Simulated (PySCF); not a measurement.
## Run report: N₂H₄, core-level calculation

- system: N₂H₄, SMILES NN
- method: delta-SCF UKS SCAN, pcX-1 on the ionised atom, pcseg-1 elsewhere, spin-free X2C (PySCF 2.14.0)

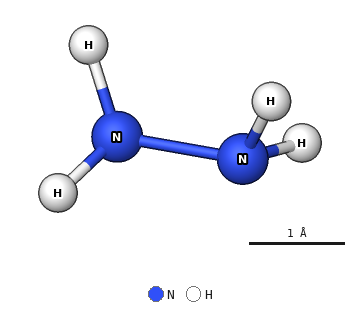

Figure 1. The structure (ball-and-stick view, seen at a tilt). Bond lengths as drawn: H–N 1.02 Å and N–N 1.40 Å.

Results in brief

```csv
quantity,value
outcome,converged
hardware,"1 CPU thread, shared host"
wall time,1.9 s
peak memory,0.28 GiB
```

The input
```
{"job": {"kind": "xps", "basis": "pcX-1"}, "charge": 0, "multiplicity": 1}
N     -0.569741    -0.404098     0.221665
N      0.668554     0.253531     0.172040
H     -1.205484     0.132627     0.806874
H     -1.012161    -0.505997    -0.693272
H      1.403518    -0.436276     0.037456
H      0.739751     0.929776    -0.589598
```

The first line tells a small driver script what to run in PySCF; the rest is the geometry in Å.

Launch command:
```bash
OMP_NUM_THREADS=1 python <driver script> task.json out
```

Log
```
ground state, core basis on atom 0 (N), 58 functions
  cycle   1  E = -111.80893188  |g| = 3.84e-01
  cycle   2  E = -111.78744874  |g| = 5.00e-01
  cycle   3  E = -111.84140350  |g| = 4.53e-02
  cycle   4  E = -111.84178590  |g| = 5.85e-03
  cycle   5  E = -111.84179150  |g| = 2.44e-03
  cycle   6  E = -111.84179175  |g| = 1.30e-03
  cycle   7  E = -111.84179219  |g| = 1.26e-04
  E(ground) = -111.84473396 Eh
hole in N 1s of atom 0
  cycle   1  E = -96.26709848  |g| = 1.84e+00
  cycle   2  E = -95.69302465  |g| = 2.01e+00
  cycle   3  E = -96.87161184  |g| = 4.05e-01
  cycle   4  E = -96.91832580  |g| = 1.27e-01
  cycle   5  E = -96.92450641  |g| = 4.51e-02
  cycle   6  E = -96.92539009  |g| = 6.50e-03
  cycle   7  E = -96.92541241  |g| = 1.55e-03
  cycle   8  E = -96.92541580  |g| = 6.34e-04
  cycle   9  E = -96.92541629  |g| = 1.27e-04
  E(ion) = -96.92849883 Eh   <S^2> = 0.7671   hole on atom = 1.000   binding energy = 405.891 eV
```

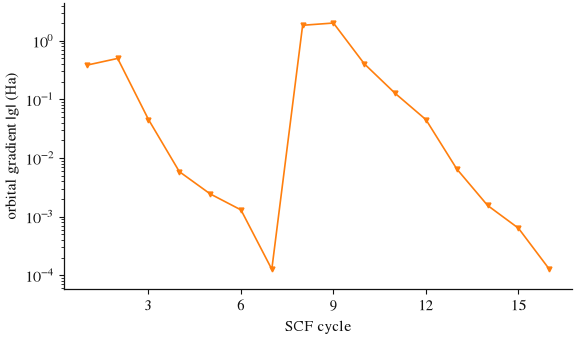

Figure 2. Convergence of the self-consistent field: orbital gradient |g| against the SCF cycle. All cycles printed in the log are drawn one after another.

Hardware used: one thread of Arm Neoverse N1. The machine was shared with other jobs.
